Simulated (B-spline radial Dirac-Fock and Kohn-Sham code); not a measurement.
Plutonium in charge state +4 (Pu⁴⁺) ([Rn] 5f2 7s2), which is not the ground configuration. Level of theory: the impulse approximation on Dirac–Fock orbitals (average of configuration); calculated with a B-spline radial code. Open shells are averaged over j.

Before looking at the plot, say what to expect. Its caption: Compton profiles of the subshells 2s1/2, 5f5/2, 6s1/2 and 6p3/2, per electron.

2s1/2: J(0) = 0.0258, half width 16 a.u., ⟨p⟩ = 41.2 a.u.; 5f5/2: J(0) = 0.149, half width 3.1 a.u., ⟨p⟩ = 4.46 a.u.; 6s1/2: J(0) = 0.485, half width 0.75 a.u., ⟨p⟩ = 2.56 a.u.; 6p3/2: J(0) = 0.371, half width 1.1 a.u., ⟨p⟩ = 2.31 a.u. Of these the tallest at pz = 0 is 6s1/2.

The result:

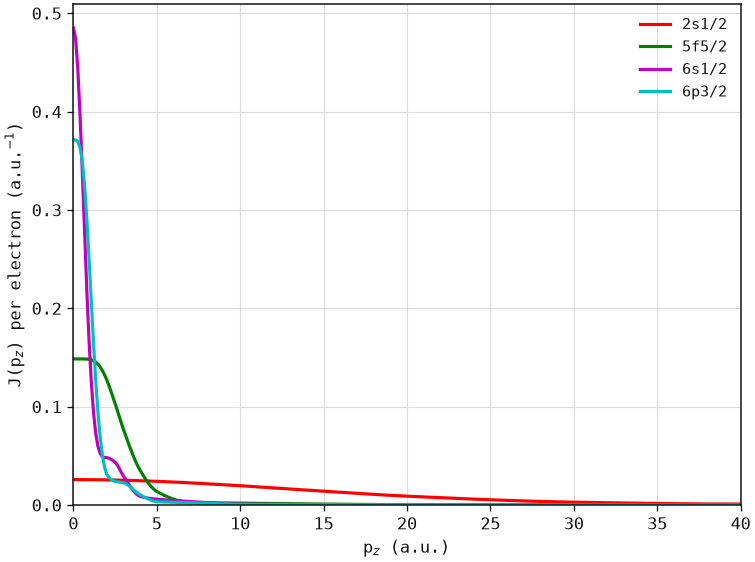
